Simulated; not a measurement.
# Ring statistics of amorphous silicon

Amorphous silicon at 2.24 g/cm³. The cell comes from a melt at 3000 K, run with the modified Tersoff potential of Kumagai and co-workers (2007) and cooled to 300 K at 60 K/ps. After that cell and atoms were relaxed with PBE.

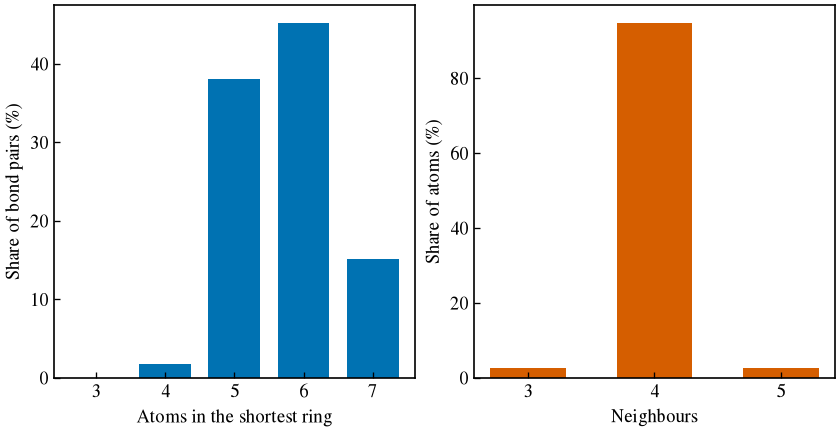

For every two bonds that meet at an atom, the left panel takes the smallest closed loop of bonds that runs through both. In crystalline silicon, germanium and diamond this is always a ring of six. Here 45 % of the pairs close in six atoms, 38 % in five and 15 % in seven. 95 % of the atoms have four neighbours, 3 % three and 3 % five. Odd rings can't occur in a diamond lattice, so they measure how far the network is from a crystal.

Unless a measurement is named, the values are calculated.

Run time: 2.2 min on 8 threads of Intel Xeon at 2.70GHz, shared host (cell relaxation, PBE, Si, 76 atoms, k-mesh 1×1×1, cutoff 420 eV).
